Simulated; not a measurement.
## GaS (GaSe type monolayer): band gap by G0W0 on PBE

How far does one-shot GW move the PBE gap of GaS (GaSe type monolayer)?

Main program and level: unnamed code; PBE, then G0W0 on it, plane waves, PAW.

### Step 1. The starting structure

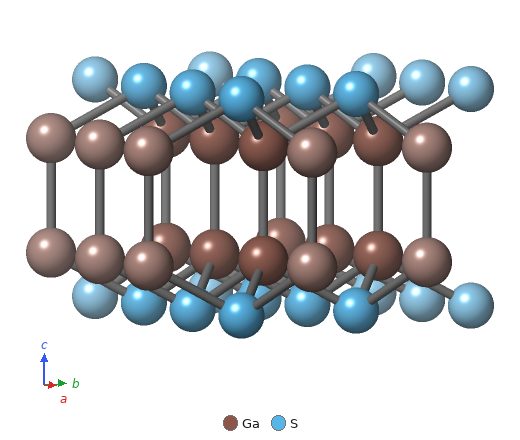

Start, viewed from the side, with the c axis up; gallium brown, sulfur blue. 3×2×1 cells are drawn. Some periodic images of atoms are drawn too.

The cell holds 4 atoms: 2 Ga and 2 S. Its edges and angles: a = 3.592 Å, b = 3.592 Å, c = 32.500 Å, α = 90.0°, β = 90.0°, γ = 120.0°. Vacuum lies along c.

The structure was relaxed with PBE-D3(BJ). The runs that relaxed it are not among those shown. The Coulomb interaction is cut off across the vacuum.

### Step 2. Bands along the symmetry lines

The cheap functional maps the bands first; the places of the edges decide which points the dearer methods must see.

This step: DFT, PBE, plane waves, PAW; PAW set soft_1.

Contents of input.yaml:

```yaml
crystal:
  lattice:
    - [3.5920974982, 0.0, 0.0]
    - [-1.7960487491, 3.1108476863, 0.0]
    - [0.0, 0.0, 32.5]
  atoms:
    - { symbol: Ga, position: [0.3333333333, 0.6666666667, 0.5377027819] }
    - { symbol: Ga, position: [0.3333333333, 0.6666666667, 0.4622972181] }
    - { symbol: S, position: [0.6666666667, 0.3333333333, 0.571334779] }
    - { symbol: S, position: [0.6666666667, 0.3333333333, 0.428665221] }
  periodic: [true, true, false]
kpoints:
  mp_grid: { grid: [6, 6, 1] }
  band_path:
    path:
      - [0, 0, 0]
      - [0.5, 0, 0]
      - [0.3333333333333, 0.3333333333333, 0]
      - [0, 0, 0]
    npoints: 10
hamiltonian:
  xc: pbe
  pseudopotentials: { kind: paw, paw: { folder: soft_1 } }
scf:
  occupations: { method: fermi_dirac, width: 0.02 }
  n_extra_bands: 5
output:
  eigenvalues: true
  write_density: true
  write_potential: true
  elf: true
  volumetric_format: npy
```

On the command line:

```
$ dft run input.yaml --threads 3 --pin off --max-ram 92160MiB --backend cuda --events-out ev --progress --plain --runs-dir out --devices 1 --max-vram 13GiB
```

Numbers of over 12 decimals in the logs are rounded to 6 here.

Output:

```text
scf.n_extra_bands = 5 over 19 filled bands (N_el = 38.0): the run solves 24 bands
GPUs: using 1 of 1 available (devices: 1).
Engine: dft, x86_64-unknown-linux-gnu
Pseudopotentials: kind: paw
Pseudopotential: Ga, paw, valence charge 13, recommended cutoff 420 eV (normal), soft_1/Ga.paw
Pseudopotential: S, paw, valence charge 6, recommended cutoff 420 eV (normal), soft_1/S.paw
Functional definition: PBE
  parameter kappa = 0.804
  parameter beta = 0.066725
  exchange = pbe_x(kappa = kappa, mu = beta*pi^2/3)
  correlation = pbe_c(beta = beta)
device memory: the entry about to start is reckoned to put 4.2 GiB on a device that reports 32.0 GiB free (of which the cap on the GPU budget leaves the run 13.0 GiB)
GPU FFT provider: cuFFT
GPU libraries: cuBLAS 13.8.2, cuFFT 12.4.0, cuSOLVER 12.3.4
Crystal: 4 atoms, lattice volume = 363.170 Å³
Basis set: ecut = 420 eV, 6985 PW (Γ)
Bands: 24, of which v1, the nominal top of the filled ones, is band 19 counted from 1 (18 counted from 0)
Symmetry: 12 space group operations
Space group: P-6m2 (ITA 187), of the structure as read, at distance tolerance 7.1e-5 Å
k-points: 7 of 36 (time reversal used)
Non-local potential: Ga, projectors of the file, l = 0: 2, l = 1: 2, l = 2: 3, l = 3: 1
Non-local potential: S, projectors of the file, l = 0: 2, l = 1: 2, l = 2: 1
PAW form: soft (Blöchl's): semilocal exchange-correlation on the pseudo side does not see the compensation charge
PAW one-centre angular grid: Ga, 590 points (default); XC on 64 Gauss nodes
PAW one-centre angular grid: S, 110 points (default); XC on 64 Gauss nodes
Initial density: superposition of atomic densities (neutral atoms: chi_scale 0, normalization atom)
Initial wavefunctions: pseudopotential atomic-orbital guess
GPU buffer pool allocated for 140625 grid points (all kernels)
GPU transforms: local potential and band sums: pruned to the plane-wave sphere, on 25×25×225
Functional: x = pbe(κ = 0.804, μ = 0.219515), c = pbe(β = 0.066725)
SCF iter   1: F=—  HF=-9373.233940 eV  |F-HF|=—  |Δ(HF+E_count)|=         —  Δρ=2.16e-2  dr2=1.95e0  ethr=3.10e-3  ⟨swp⟩=14.6  Hψ=1296  notcnv=0
preconditioner: auto → Resta (q_TF=auto, 1.873 Å⁻¹)  ε∞=1.7  [insulator: Δε(μ)=2.711 eV  Ē_g=14.086 eV  σ=0.020 eV  W_gap=1.00  n_scr=18 (ndim 8)  ℏωp=12.0 eV  f_vac=0.736  D(μ)=0.00/eV (n_scr^D=0)  ε∞_Penn≈1.7  vacuum switching on, ρ_ref=1.4e-2 e/Å³]
SCF iter   2: F=—  HF=-9372.839605 eV  |F-HF|=—  |Δ(HF+E_count)|=   3.94e-1  Δρ=1.13e-2  dr2=4.68e-1  ethr=3.10e-3  ⟨swp⟩=5.0  Hψ=492  notcnv=0  defer=7
SCF iter   3: F=—  HF=-9372.806186 eV  |F-HF|=—  |Δ(HF+E_count)|=   3.34e-2  Δρ=5.22e-3  dr2=1.43e-1  ethr=1.23e-3  ⟨swp⟩=4.6  Hψ=383  notcnv=0  defer=7
SCF iter   4: F=—  HF=-9372.787383 eV  |F-HF|=—  |Δ(HF+E_count)|=   1.88e-2  Δρ=1.66e-3  dr2=5.60e-3  ethr=3.77e-4  ⟨swp⟩=4.9  Hψ=453  notcnv=0  defer=7
SCF iter   5: F=—  HF=-9372.788441 eV  |F-HF|=—  |Δ(HF+E_count)|=   1.06e-3  Δρ=1.80e-4  dr2=9.76e-5  ethr=1.47e-5  ⟨swp⟩=2.9  Hψ=295  notcnv=0  defer=7
SCF iter   6: F=—  HF=-9372.788600 eV  |F-HF|=—  |Δ(HF+E_count)|=   1.59e-4  Δρ=4.24e-5  dr2=8.26e-6  ethr=2.57e-7  ⟨swp⟩=3.6  Hψ=417  notcnv=0  defer=7
SCF iter   7: F=—  HF=-9372.788601 eV  |F-HF|=—  |Δ(HF+E_count)|=   1.64e-6  Δρ=1.65e-5  dr2=1.23e-6  ethr=2.17e-8  ⟨swp⟩=2.3  Hψ=331  notcnv=0  defer=7
SCF iter   8: F=—  HF=-9372.788601 eV  |F-HF|=—  |Δ(HF+E_count)|=   6.01e-7  Δρ=5.83e-6  dr2=1.41e-7  ethr=3.24e-9  ⟨swp⟩=3.0  Hψ=334  notcnv=0  defer=7
SCF iter   9: F=-9372.788601 eV  HF=-9372.788601 eV  |F-HF|=1.13e-9  |Δ(HF+E_count)|=   5.20e-9  Δρ=8.87e-7  dr2=3.79e-9  ethr=2.63e-10  ⟨swp⟩=13.0  Hψ=710  notcnv=0
SCF 1 converged in 9 iterations: F = -9372.788601 eV  dr2 = 3.79e-9
  greatest PAW one-centre occupation: 0.995 electrons in one spin orbital (limit 2), on the Ga atom at site 0 (counted from 0), in its partial waves of l = 2
device memory: the entry about to start is reckoned to put 2.7 GiB on a device that reports 32.2 GiB free (of which the cap on the GPU budget leaves the run 13.0 GiB)
NSCF: frozen V_eff on 31 k-points, pencils in batches of 32, up to order 108
WARN: The output density's exchange-correlation potential varies sharply where the density is thin. Do not read a vacuum level from v_tot or v_xc, or from such a field of the output density. On a cell that repeats whose density bears no net charge and no dipole along the vacuum's axis use v_es (v_loc + v_h of the components); under efield.dipole_correction with no amplitude use v_es + v_field, which holds any externa [...]
SCF converged after 9 iterations
Free energy (F): -9372.788601 eV
Harris-Foulkes:  -9372.788601 eV  (|F-HF|=1.13e-9)
Internal energy: -9372.788601 eV  (E = F + TS)
E sigma→0 (E₀):  -9372.788601 eV
Fermi energy:    -4.990873 eV
--- Per-component energies (eV) ---
  E_band       = -608.844812
  E_kinetic    = 433.624555
  E_local      = -75212.089143  (includes V_loc(G=0)·N_el)
  E_nonlocal   = -116.758437
  E_hartree    = 37698.057437
  E_xc         = -303.634562
  E_vxc        = -276.184087  (∫ρ·V_xc dr)
  E_paw        = -5200.231877  (= ΣΔE_a)
  E_vpaw       = -833.547099  (= ΣTr[D̂ρ^β])
  E_aug_tail   = -0.000421  (compensation charges beyond the density's cutoff)
  E_ewald      = 33328.243846
  E_smearing   = -0.000000  (= −TS)
  E_closure    = -0.000000  (closes the sum)
  Σ components = -9372.788601   (vs F -9372.788601, Δ=0.00e0)
--- Band table (eV; the first three rows and the last of 7) ---
  k-point 0: bands = [... 15 lower, -7.0773, -6.9806, -6.9806, -6.3740, -3.6623, -2.5921, -0.8716, -0.8716, ... 1 higher]
  k-point 1: bands = [... 15 lower, -8.2756, -7.4702, -7.3312, -6.2696, -2.7170, -2.3529, -0.9713 (-0.9713°), -0.4820, ... 1 higher]
  k-point 2: bands = [... 15 lower, -8.3850, -8.1038, -7.9081, -6.6959, -3.4972, -3.0323, -1.0840, -0.9931, ... 1 higher]
  k-point 6: bands = [... 15 lower, -9.9852, -8.4438, -7.8153, -7.6162, -3.5185, -2.3744, -1.2709, -0.4667, ... 1 higher]
  ° read free of the cell's end (the report's vacuum.weakly_bound_levels)
```

The job ended after 6.7 s (1 × NVIDIA H100 80GB HBM3 (shared by 6 runs) with 3 threads of AMD EPYC 7R13 (Zen 3), shared host; peak memory 1 GiB; 9.3 s of CPU time).

Numbers from this step:

```
filled bands                    : 19
gap                             : 2.538 eV
valence top at                  : k = (0.100, 0.100, 0.000)
conduction bottom at            : M
least direct gap                : 2.712 eV
cell height                     : 32.5 Å
thickness between outer atoms   : 4.637 Å
ionisation potential (top face) : 6.264 eV
electron affinity (top face)    : 3.726 eV
```

The gap is indirect, with the least direct gap 0.17 eV higher.

Electronic bands along the path, in eV, zero at the top of the highest nominally filled band:

| point | band 16 | band 17 | band 18 | band 19 | band 20 | band 21 | band 22 | band 23 |
| --- | --- | --- | --- | --- | --- | --- | --- | --- |
| Γ | -0.81 | -0.72 | -0.72 | -0.11 | 2.60 | 3.67 | 5.39 | 5.39 |
| M | -2.11 | -1.89 | -1.82 | -1.20 | 2.54 | 2.79 | 4.64 | 4.86 |
| K | -3.72 | -2.18 | -1.55 | -1.35 | 2.75 | 3.89 | 4.99 | 5.80 |
| Γ | -0.81 | -0.72 | -0.72 | -0.11 | 2.60 | 3.67 | 5.39 | 5.39 |

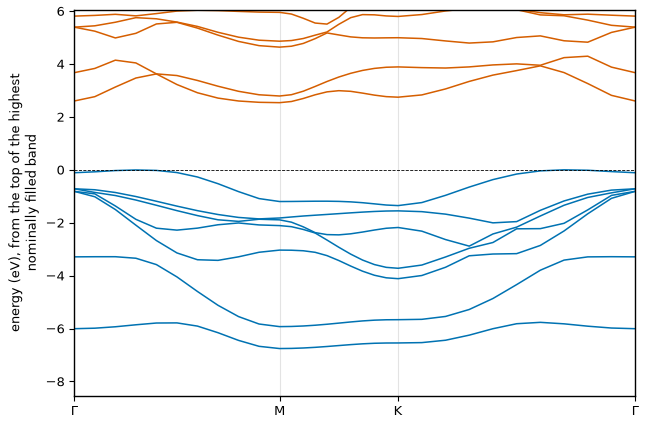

Electronic bands along the path; lines of filled and empty bands in two colours.

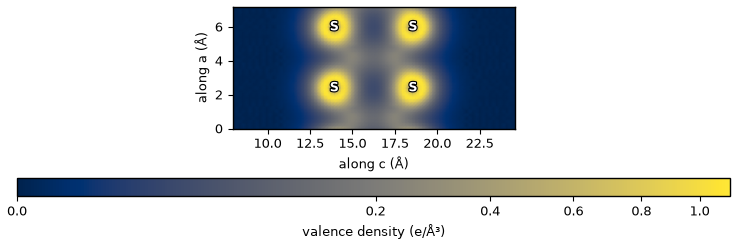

Valence density in the ca plane at fractional y = 0.333, with atoms of S within 0.2 Å of it. It is the smooth field of the valence electrons, not physical close to the nuclei. The colour scale is stretched toward low values. The far vacuum is left out of the map.

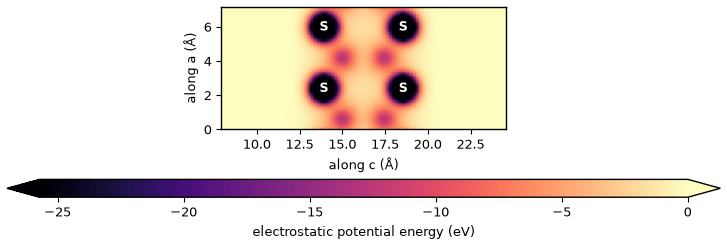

Electrostatic potential energy in the ca plane at fractional y = 0.333, with atoms of S within 0.2 Å of it. With pseudopotentials it is smooth inside the atoms' cores, unlike the true potential. The far vacuum is left out of the map.

### Step 3. One-shot GW

G0W0 replaces the xc potential by the self-energy, built once from these orbitals. Only a window of levels is corrected, while the sums run over the empty bands that the input names. This step takes PAW set soft_1 files.

This step: G0W0 on PBE, plane waves, PAW; PAW set soft_1.

input.yaml, the sections that differ from step 2:

```yaml
kpoints:
  mp_grid: { grid: [6, 6, 1] }
scf:
  occupations: { method: fixed }
  convergence: { dr2_threshold: 1.0e-10 }
gw:
  n_empty_bands: 482
  ecut_chi: 70.0
  qp_bands: [v2, c2]
  qp_kpoints: band_edges
  screening: { model: contour_deformation }
# crystal, hamiltonian: as in step 2
# output: removed
```

Output:

```text
GPUs: using 1 of 1 available (devices: 1).
[...]
GPU FFT provider: cuFFT
GPU libraries: cuBLAS 13.8.2, cuFFT 12.4.0, cuSOLVER 12.3.4
Crystal: 4 atoms, lattice volume = 363.170 Å³
Basis set: ecut = 420 eV, 6985 PW (Γ)
Bands: 23, of which v1, the nominal top of the filled ones, is band 19 counted from 1 (18 counted from 0)
Symmetry: 12 space group operations
[...]
k-points: 7 of 36 (time reversal used)
[...]
GPU buffer pool allocated for 140625 grid points (all kernels)
[...]
SCF iter   1: F=—  HF=-9373.234407 eV  |F-HF|=—  |Δ(HF+E_count)|=         —  Δρ=2.13e-2  dr2=1.88e0  ethr=3.10e-3  ⟨swp⟩=7.1  Hψ=853  notcnv=0  defer=14
[...]
SCF iter  11: F=-9372.788601 eV  HF=-9372.788601 eV  |F-HF|=2.55e-11  |Δ(HF+E_count)|=  8.37e-11  Δρ=2.37e-8  dr2=2.01e-12  ethr=1.00e-12  ⟨swp⟩=14.3  Hψ=1069  notcnv=0
SCF 1 converged in 11 iterations: F = -9372.788601 eV  dr2 = 2.01e-12
[...]
NSCF: frozen V_eff on 7 k-points
the band table was solved once the SCF had ended and its energy, with any forces and stress, was formed, with the checks that follow a solve (1111 applications of the Hamiltonian). They found nothing against the state; the energy, forces and stress were not computed again (output.eigenvalues in the input reference)
[...]
G₀W₀ screening: q 1/7
[... further progress lines ...]
SCF converged after 11 iterations
Free energy (F): -9372.788601 eV
[...]
Internal energy: -9372.788601 eV  (E = F + TS)
E sigma→0 (E₀):  -9372.788601 eV
Fermi energy:    -6.269592 eV
[...]
--- Band table (eV; the first three rows and the last of 7) ---
  k-point 0: bands = [... 15 lower, -7.0773, -6.9806, -6.9806, -6.3740, -3.6622, -2.5921, -0.8715, -0.8715]
  k-point 1: bands = [... 15 lower, -8.2756, -7.4702, -7.3312, -6.2696, -2.7170, -2.3529, -0.9713, -0.4820]
  k-point 2: bands = [... 15 lower, -8.3850, -8.1038, -7.9081, -6.6959, -3.4972, -3.0323, -1.0840, -0.9931]
  k-point 6: bands = [... 15 lower, -9.9852, -8.4438, -7.8153, -7.6162, -3.5185, -2.3744, -1.2709, -0.4667]
--- G₀W₀: contour deformation, 6 samples at zero and on the imaginary axis and 2 off it, 36 q-points, 482 empty bands' worth ---
  eigenvalues of the whole cell's RPA ε∞ on this k-mesh (on a slab, of 1 + 4πα/V) = 1.1882, 2.3940, 2.3940; static W/v taken at q = 0 is 0.586671
  gw.qp_kpoints: band_edges: 7 of 7 stored k-points solved, in 1 pass; an edge of the gap read off the rows below is read off those points alone
    ik  band        ε_KS         Σx   Σc(E_QP)       V_xc       Z   E_QP_lin       E_QP  E_QP is
     0    18     -6.9806   -19.1791     1.9859   -16.5116  0.7538    -7.6702    -7.6621  root
     0    19     -6.3740   -16.3614     1.5625   -14.0154  0.7605    -7.1682    -7.1573  root
     0    20     -3.6622   -10.0095    -3.4082   -14.2950  0.7861    -2.7739    -2.7850  root
     0    21     -2.5921    -8.6766    -3.7778   -13.3112  0.7867    -1.7230    -1.7353  root
     1    18     -7.3312   -18.9467     2.0743   -16.1585  0.7512    -8.0545    -8.0450  root
     1    19     -6.2696   -16.6264     1.5504   -14.3094  0.7612    -7.0462    -7.0362  root
     1    20     -2.7170   -10.4513    -3.6167   -15.0434  0.7738    -1.7249    -1.7416  root
     1    21     -2.3529    -7.6679    -3.7642   -12.1953  0.7831    -1.5790    -1.5897  root
     2    18     -7.9081   -18.6817     2.2527   -15.6685  0.7457    -8.6807    -8.6685  root
     2    19     -6.6959   -16.6866     1.5936   -14.3209  0.7590    -7.4786    -7.4679  root
     2    20     -3.4972    -7.6769    -3.3532   -11.6158  0.7895    -2.9063    -2.9115  root
     2    21     -3.0323    -9.6892    -3.5813   -14.2155  0.7787    -2.0726    -2.0874  root
     3    18     -8.0846   -17.8242     2.5932   -14.4371  0.7250    -8.8977    -8.8785  root
     3    19     -7.4623   -15.9657     1.6909   -13.4417  0.7557    -8.3099    -8.2953  root
     3    20     -3.7257    -8.2926    -3.2154   -12.0512  0.7873    -3.1782    -3.1825  root
     3    21     -3.4738    -9.5485    -3.4348   -13.8944  0.7831    -2.5500    -2.5626  root
     4    18     -8.2212   -18.2946     2.2752   -15.2404  0.7425    -9.0142    -9.0001  root
     4    19     -6.4234   -16.8741     1.5777   -14.5378  0.7601    -7.1919    -7.1821  root
     4    20     -2.5130    -8.1367    -3.5348   -12.3351  0.7785    -1.8414    -1.8495  root
     4    21     -2.2593   -10.8367    -3.8013   -15.7147  0.7639    -1.1583    -1.1826  root
     5    18     -8.0072   -17.9042     2.5879   -14.5094  0.7267    -8.8332    -8.8141  root
     5    19     -7.1730   -16.3821     1.6621   -13.9142  0.7576    -7.9913    -7.9787  root
     5    20     -3.1586    -8.2429    -3.2663   -12.0517  0.7817    -2.6114    -2.6160  root
     5    21     -2.6460   -10.0423    -3.6134   -14.6568  0.7735    -1.6271    -1.6450  root
     6    18     -7.8153   -18.0206     2.5519   -14.6713  0.7289    -8.6300    -8.6128  root
     6    19     -7.6162   -15.8810     1.6061   -13.4335  0.7616    -8.4714    -8.4575  root
     6    20     -3.5185    -7.3651    -3.2092   -11.0540  0.7874    -3.0353    -3.0387  root
     6    21     -2.3744   -10.0433    -3.7269   -14.7973  0.7717    -1.3274    -1.3474  root
```

Run time: 43 s. Hardware: 1 × NVIDIA H100 80GB HBM3 (shared by 6 runs) with 3 threads; peak memory 1.9 GiB.

This step gave:

| Quantity | Value |
| --- | --- |
| bands summed | 501 |
| plane waves in the screening matrix | 519 |
| q-points in the mesh | 36 |
| G0W0 gap on the mesh | 3.854 eV |
| k of the valence top | 0, 0.1667, 0 |
| k of the conduction bottom | 0, -0.5, 0 |
| starting gap on the mesh | 2.544 eV |
| Z at the valence top | 0.7612 |
| Z at the conduction bottom | 0.7873 |
| least direct G0W0 gap on the computed points | 4.372 eV |

The gap on the mesh goes from 2.54 eV to 3.85 eV, a correction of +1.31 eV. Between the two edge states, bare exchange in place of the xc potential would open the gap by 6.08 eV, and correlation takes back 4.77 eV.

Limits: finite bands, cutoff and mesh; coarse mesh for a sheet; no spin-orbit coupling. v1 is the top filled band, c1 the lowest empty one. Levels before and after the correction, in eV, zero at the valence-band top of each column:

|  | conduction bottom | valence top |
| --- | --- | --- |
| Kohn-Sham | 2.54 | 0.00 |
| G0W0 | 3.85 | 0.00 |

|  | level | occupation | energy (eV) |
| --- | --- | --- | --- |
| Kohn-Sham | (0 0.167 0) v2 | 2 | -1.062 |
| Kohn-Sham | (0 0.167 0) v1 | 2 | 0.000 |
| Kohn-Sham | (0 0.167 0) c1 | 0 | 3.553 |
| Kohn-Sham | (0 0.167 0) c2 | 0 | 3.917 |
| Kohn-Sham | (0 -0.5 0) v2 | 2 | -1.815 |
| Kohn-Sham | (0 -0.5 0) v1 | 2 | -1.193 |
| Kohn-Sham | (0 -0.5 0) c1 | 0 | 2.544 |
| Kohn-Sham | (0 -0.5 0) c2 | 0 | 2.796 |
| G0W0 | (0 0.167 0) v2 | 2 | -1.009 |
| G0W0 | (0 0.167 0) v1 | 2 | 0.000 |
| G0W0 | (0 0.167 0) c1 | 0 | 5.295 |
| G0W0 | (0 0.167 0) c2 | 0 | 5.446 |
| G0W0 | (0 -0.5 0) v2 | 2 | -1.842 |
| G0W0 | (0 -0.5 0) v1 | 2 | -1.259 |
| G0W0 | (0 -0.5 0) c1 | 0 | 3.854 |
| G0W0 | (0 -0.5 0) c2 | 0 | 4.474 |

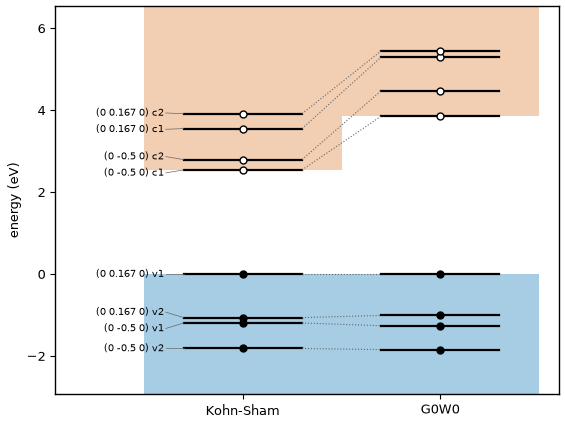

Levels before and after the correction. Shaded: valence and conduction bands. Filled marks are occupied levels, open marks empty ones.

[end of part 1 of 2]

[Paths, hosts, dates, memory and timing lines, banners, echoed tables and standing remarks are left out of the program output.]

[Logs are printed without paths, hosts, clocks, repeated set-up lines and the standing remarks that a program may print on its own settings, such as how far it seeks lower states.]

[Runs of the session that timed out or met a known fault of the program may be left out.]

[Cells called generated may have been cut or substituted from an entry of the Crystallography Open Database or the Materials Project.]

[Hosts, paths, dates, database ids (printed as entryN), source tags and the programs' standing remarks are cut or masked in the printed files.]
